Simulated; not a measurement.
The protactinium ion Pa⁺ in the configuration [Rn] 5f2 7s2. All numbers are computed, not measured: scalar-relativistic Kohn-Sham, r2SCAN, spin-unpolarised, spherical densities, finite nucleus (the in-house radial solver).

```
Z 91
configuration [Rn] 5f2 7s2 6d0 7p0
relativity scalar-relativistic
functional r2scan,r2scan
spin unpolarised
nucleus finite rms 5.6995 fm
c 137.035999084
```

Wanted: the radial probability densities P² of 5d, 5p and 5f.

5p: outer maximum at 0.718 bohr, ⟨r⟩ = 0.769 bohr, 3 nodes, eigenvalue −208.1 eV; 5d: outer maximum at 0.814 bohr, ⟨r⟩ = 0.907 bohr, 2 nodes, eigenvalue −102.3 eV; 5f: outer maximum at 1.11 bohr, ⟨r⟩ = 1.55 bohr, 1 node, eigenvalue −9.21 eV.

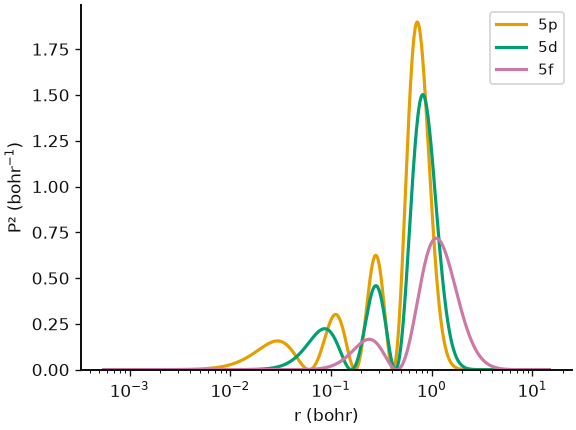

The run behind this took 0.16 s on one thread (processor not recorded).
